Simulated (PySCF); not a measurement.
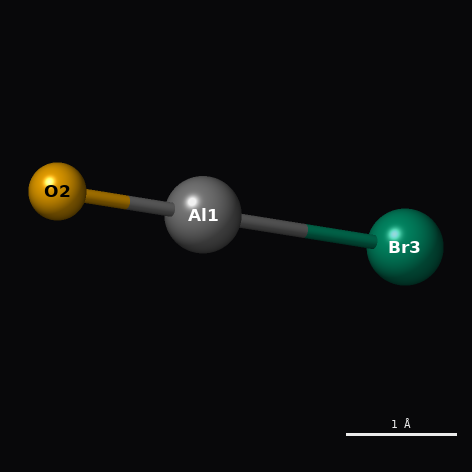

The atoms are numbered. The geometry was computed by an optimisation with PBE0/def2-TZVP.

Question: How are the neighbours of atom 1 arranged?

Answer: Al1 has 2 neighbours (O2 at 1.59, Br3 at 2.21 Å); the arrangement is linear.

The run behind this (3 atoms in its input) took 11 s of wall time on 4 threads (processor not recorded).
